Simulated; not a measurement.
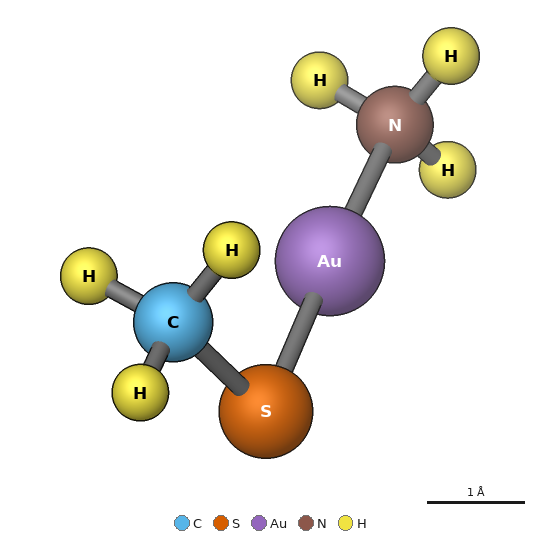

The structure as it stands in the input.

Input:

```yaml
crystal:
  periodic: [false, false, false]
  atoms:
    - {symbol: C, position_ang: [0.035340, 1.955119, -1.587956]}
    - {symbol: S, position_ang: [1.431334, 1.271202, -0.648134]}
    - {symbol: Au, position_ang: [0.544683, -0.443165, 0.504082]}
    - {symbol: N, position_ang: [-0.213861, -2.086666, 1.633761]}
    - {symbol: H, position_ang: [-0.382150, 1.227614, -2.283757]}
    - {symbol: H, position_ang: [-0.752739, 2.326827, -0.933383]}
    - {symbol: H, position_ang: [0.430615, 2.794825, -2.163006]}
    - {symbol: H, position_ang: [-0.939873, -1.787492, 2.275330]}
    - {symbol: H, position_ang: [-0.601501, -2.801207, 1.027647]}
    - {symbol: H, position_ang: [0.531053, -2.508154, 2.178217]}
basis:
  gaussian: {orbitals: def2-SVP}
hamiltonian: {xc: {name: revPBE}, dispersion: d4}
md: {timestep: 0.5 fs, n_steps: 20, ensemble: nve, temperature: 300, initial_velocities: maxwell_boltzmann, seed: 751}
```

Command:

```sh
dft run in.yaml --threads 4 --pin off --events-out ev --progress --plain --max-ram 10444MiB
```

Output (its end):

```
mean field -17149.35122882 eV, -630.2270334113 hartree, gradient 1.3e-5 eV, S^2 0.000000; 1 other end points of the search recorded, 0 dependent functions left out
the calculation of the forces begins
reference -17149.35128414 eV, -630.2270354444 hartree; 27, 27 occupied and 81, 81 virtual orbitals, 1203 factors
md step    20: t =    10.00 fs  T =   194.6 K  F+E_penalty+E_count = -17149.93743498 eV  E_kin = 0.201255 eV  conserved = -17149.73617968 eV  (29 SCF iters, 3 dispersion substeps)
Total energy: -17149.93749030 eV, -630.2485781235 hartree
Atom 0 at     0.009597     1.977333    -1.612479 Å, force     0.599706    -0.209311     0.344801 eV/Å
Atom 1 at     1.458866     1.291819    -0.648000 Å, force    -0.319352    -0.042984    -0.319137 eV/Å
Atom 2 at     0.540969    -0.451202     0.503548 Å, force     0.055927     0.909243    -0.063146 eV/Å
Atom 3 at    -0.210196    -2.045492     1.665476 Å, force     0.188206    -0.134523    -0.200729 eV/Å
Atom 4 at    -0.444950     1.263822    -2.327680 Å, force     0.222057     0.051295    -0.089805 eV/Å
Atom 5 at    -0.766642     2.356558    -0.946018 Å, force    -0.425802     0.077757     0.415067 eV/Å
Atom 6 at     0.450343     2.856138    -2.102068 Å, force    -0.020804     0.142722    -0.502204 eV/Å
Atom 7 at    -0.993095    -2.014622     2.310181 Å, force    -0.485979     0.396821     0.410417 eV/Å
Atom 8 at    -0.447504    -2.720908     0.952333 Å, force    -0.249889    -0.818935    -0.440189 eV/Å
Atom 9 at     0.593201    -2.410720     2.165830 Å, force     0.435930    -0.372085     0.444925 eV/Å
Dipole moment:    -0.706250    -1.100603     0.680083 e Å
```

The run converged.

The run behind this (10 atoms in its input) took 24 s on 4 threads of Arm Neoverse V1. The host was shared with other jobs. The program was a development build.
